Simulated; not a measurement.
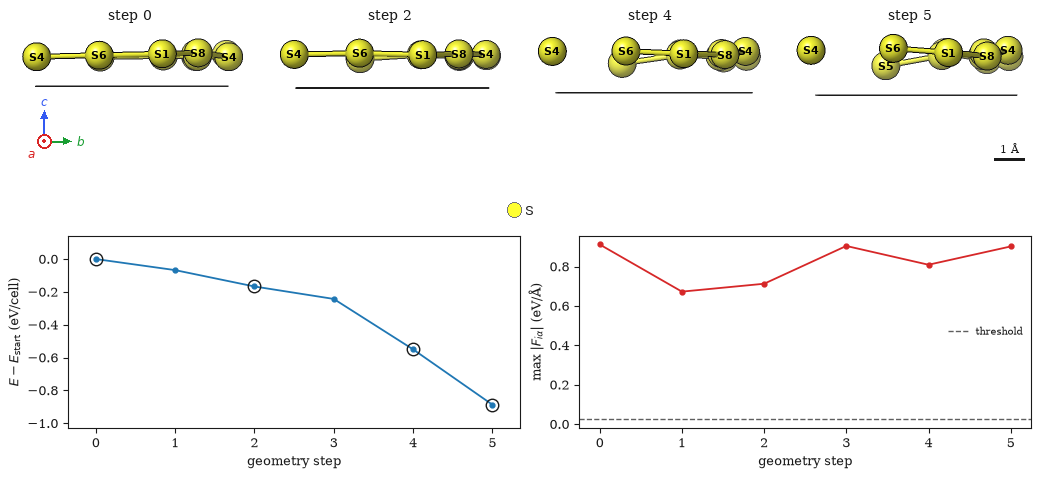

Frames of a relaxation of a free-standing layer of S (a generated structure, set up in P1) (coarse preliminary run), marked on the history of the run. The picture is a ball-and-stick view of the cell of the calculation, outlined in the plane, without the vacuum, seen along the a axis.

All numbers below come from DFT PBE, scalar-relativistic, plane waves, PAW. Set-up: plane-wave cutoff 420 eV; k-point mesh 4 × 4 × 1; occupations gaussian; smearing width 0.2 eV; no spin polarisation; cell and atoms relaxed; force threshold 0.025 eV/Å; at most 60 steps.

Q: What happens along the run?

A: The run was cut off at its time limit before the relaxation converged, so the last structure is only a point on the way. After 5 geometry steps the energy has fallen by 0.887 eV per cell of the calculation. The largest force component goes from 0.91 to 0.9 eV/Å. The largest move relative to the cell and the layer's centre is that of an S atom, 0.39 Å at 53° to the normal (+c side). In the plane the drawn cell goes a 14.776 → 14.886 Å (+0.8 %), b 7.535 → 7.667 Å (+1.8 %). Some distances before and after: S–S 2.130 → 2.812 Å, S–S 2.085 → 2.386 Å, S–S 2.240 → 2.539 Å, S–S 2.153 → 1.883 Å. Near contacts open, among them: S–S (2.13 → 2.81 Å). Bond angles that change, for instance: S–S–S 120.4° → 134.6°, S–S–S 176.7° → 162.6°, S–S–S 174.1° → 160.8°. From step 0 to 2: an S atom moves most (0.17 Å), energy −0.167 eV per cell of the calculation. From step 2 to 4: an S atom moves most (0.20 Å), energy −0.383 eV per cell of the calculation. From step 4 to 5: an S atom moves most (0.21 Å), energy −0.337 eV per cell of the calculation.

| step | E − E(0), meV/atom | largest force component, eV/Å |
| --- | --- | --- |
| 0 | 0.00 | 0.9119 |
| 1 | -6.74 | 0.6727 |
| 2 | -16.70 | 0.7127 |
| 3 | -24.29 | 0.9045 |
| 4 | -54.98 | 0.8091 |
| 5 | -88.67 | 0.9020 |

Time and hardware: the PBE cell relaxation behind this (10 atoms in its input) was stopped at its time limit after 4.9 min of wall time on one thread of Intel Xeon 6975P-C (Granite Rapids), with a peak memory of 1.8 GiB. Command: `dft run input.yaml --threads 1 --pin off --max-ram 2048MiB --backend cpu --events-out ev --progress --plain --runs-dir out`. The host was shared with other jobs. The program was a development build.
